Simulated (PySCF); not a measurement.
```xyz
7
charge 0, multiplicity 1
Si   -0.3759   -0.4254   -0.9970
N    -0.0385   -0.4583    0.6894
H    -1.3298    0.6854   -1.2500
H     0.9033   -0.1861   -1.7139
H    -0.9792   -1.6675   -1.5675
H     0.7162   -1.0289    1.0351
H    -0.7988   -0.4365    1.3498
```

Describe the molecule in this file.

It has 7 atoms: 5 hydrogen, 1 nitrogen and 1 silicon (H₅NSi). The point group is Cs. Coordination, clear cases only: 1 Si tetrahedral.

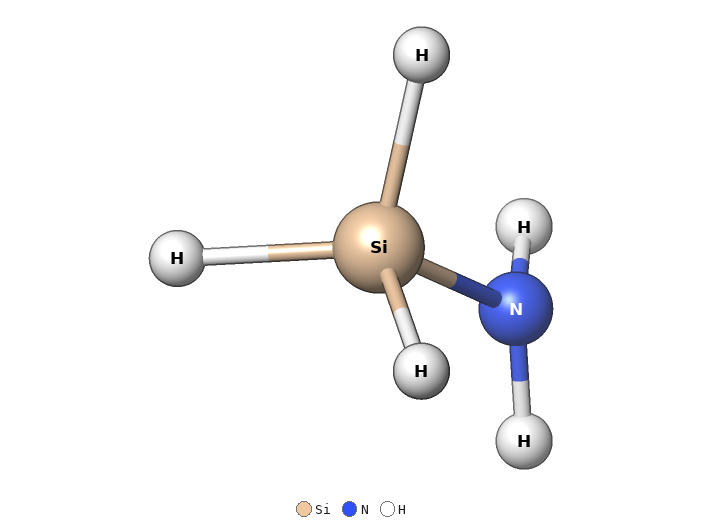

Source: calculation with PySCF.

A run of the CCSD(T)/def2-TZVPP calculation behind this (7 atoms in its input) took 58 s (wall time) on 4 threads of Arm Neoverse V1. The host was shared, so the time is rough.
